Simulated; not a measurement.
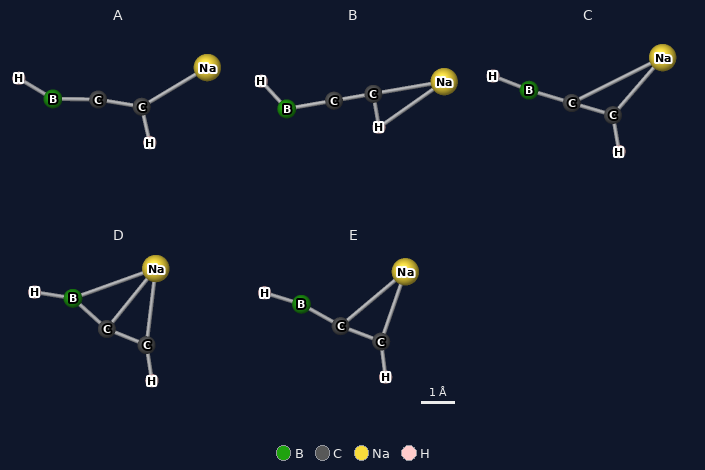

5 geometries from one relaxation of C2H2BNa, in shuffled order. Style: ball-and-stick. Shown face on.



Level of theory: RKS PBE-D4/def2-SVP. Set-up: force threshold 0.03 eV/Å; at most 250 steps.

Question: Order the frames from highest to lowest energy.

Answer: B, A, C, E, D. They are steps 0, 3, 7, 11, 19, at +1.926 eV, +0.496 eV, +0.249 eV, +0.111 eV relative to the last. The Na atom moves most after the best rigid fit: 1.94 Å. Largest moves by element: Na 1.94 Å, B 1.16 Å, H 1.06 Å, C 1.00 Å. Some distances before and after: B–Na 4.948 → 2.725 Å, C–Na 3.463 → 2.408 Å, H–Na 2.466 → 3.472 Å, C–Na 2.227 → 2.388 Å. New bonds form, among them: B–Na (4.95 → 2.73 Å), C–Na (3.46 → 2.41 Å). Among the angles between lasting bonds that change: C–C–Na 179.9° → 74.8°, Na–C–H 90.0° → 164.5°, C–C–H 90.0° → 120.7°. After 17 accepted moves (19 points after the start) the energy has fallen by 1.926 eV. The largest force component goes from 8.5 to 0.016 eV/Å. The line search rejected the trial steps at points 17, 18 of the run, counted from 0. Cost: 21 s on 2 threads of Arm Neoverse V2, with other jobs on the host.
